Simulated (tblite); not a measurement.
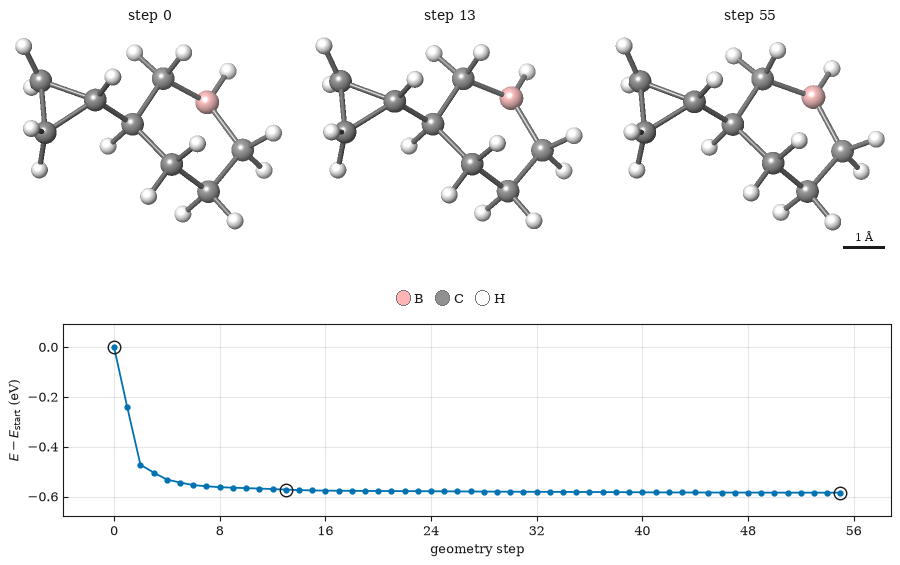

Frames of a relaxation of C₈H₁₅B, marked on the history of the run. Style: ball-and-stick. Shown at a tilt.

Computed with tblite, GFN2-xTB geometry optimisation, gas phase. 

Describe the path.

The B atom moves most after the best rigid fit: 0.26 Å. By element the largest moves are B 0.26 Å, H 0.18 Å, C 0.07 Å. Near-neighbour distances that change, for instance: C–H 1.118 → 1.079 Å, C–H 1.130 → 1.093 Å, B–C 1.599 → 1.571 Å, C–C 1.540 → 1.514 Å. Bond angles that change, for instance: H–C–H 121.8° → 113.6°, C–C–H 119.9° → 113.4°, C–C–H 113.8° → 118.6°. The energy falls by 0.585 eV in 55 geometry steps. Cost: 0.36 s on 1 thread of Arm Neoverse V2 (shared host). From step 0 to 13: the B atom moves most (0.18 Å), energy −0.572 eV. From step 13 to 55: an H atom moves most (0.20 Å), energy −0.012 eV.

| step | E − E(0), eV |
| --- | --- |
| 0 | 0.0000 |
| 1 | -0.2409 |
| 2 | -0.4722 |
| 3 | -0.5039 |
| 4 | -0.5319 |
| 5 | -0.5437 |
| 6 | -0.5542 |
| 7 | -0.5588 |
| 8 | -0.5624 |
| 9 | -0.5646 |
| 10 | -0.5662 |
| 12 | -0.5701 |
| 15 | -0.5754 |
| 17 | -0.5768 |
| 19 | -0.5774 |
| 22 | -0.5783 |
| 24 | -0.5788 |
| 27 | -0.5798 |
| 29 | -0.5804 |
| 31 | -0.5809 |
| 34 | -0.5814 |
| 36 | -0.5819 |
| 38 | -0.5824 |
| 41 | -0.5833 |
| 43 | -0.5837 |
| 46 | -0.5840 |
| 48 | -0.5842 |
| 50 | -0.5843 |
| 53 | -0.5845 |
| 55 | -0.5845 |
